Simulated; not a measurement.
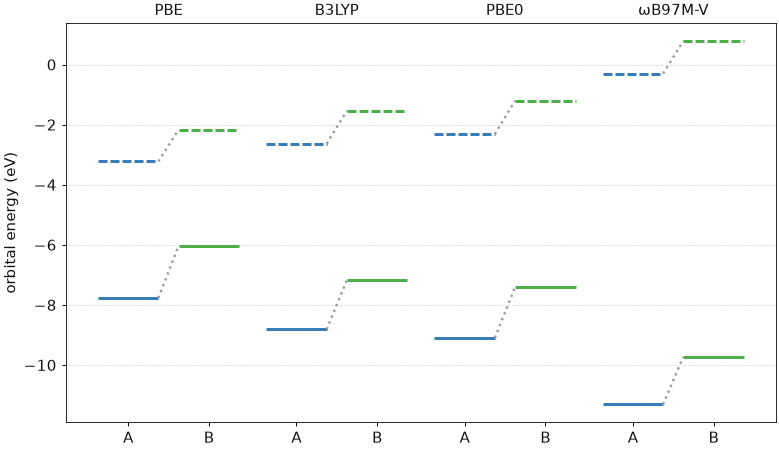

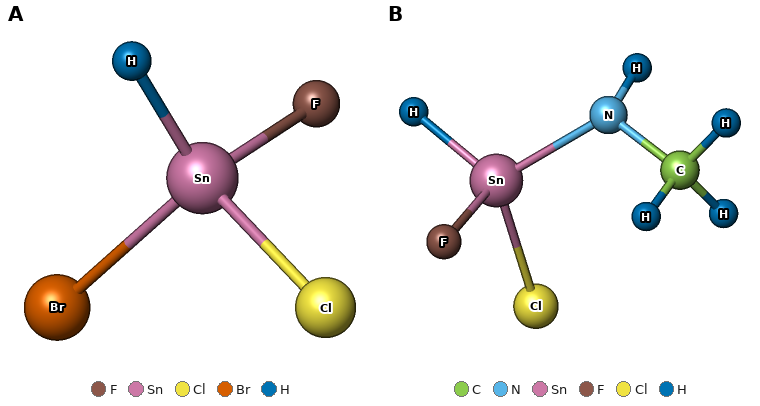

One change: A, SnHBrClF (SMILES [F][Sn@H]([Cl])[Br]), becomes B, CH₅ClFNSn (SMILES C[NH][Sn@H]([F])[Cl]). Br on Sn is replaced by CH₄N (bound through N). HOMO (solid) and LUMO (dashed) computed in def2-TZVPP at PBE0-D4/def2-TZVP geometries, both minima by their frequencies, gas phase. Empty levels above zero depend strongly on the basis.

### What does the change do to HOMO and LUMO?

PBE: the HOMO rises by 1.74 eV, the LUMO rises by 1.06 eV, and the separation goes from 4.55 to 3.87 eV. B3LYP: the HOMO rises by 1.63 eV, the LUMO rises by 1.09 eV, and the separation goes from 6.18 to 5.64 eV. PBE0: the HOMO rises by 1.68 eV, the LUMO rises by 1.12 eV, and the separation goes from 6.78 to 6.21 eV. ωB97M-V: the HOMO rises by 1.58 eV, the LUMO rises by 1.09 eV, and the separation goes from 11.01 to 10.51 eV.

### Do the functionals agree on the effect?

They agree on the direction for both levels; the HOMO shift lies between 1.58 and 1.74 eV and the LUMO shift between 1.06 and 1.12 eV, while the separations themselves differ by up to 6.6 eV between functionals.

Caveats: core potentials past krypton; spin-orbit coupling is left out, and with Sn it can shift these values; one conformer of each flexible molecule.
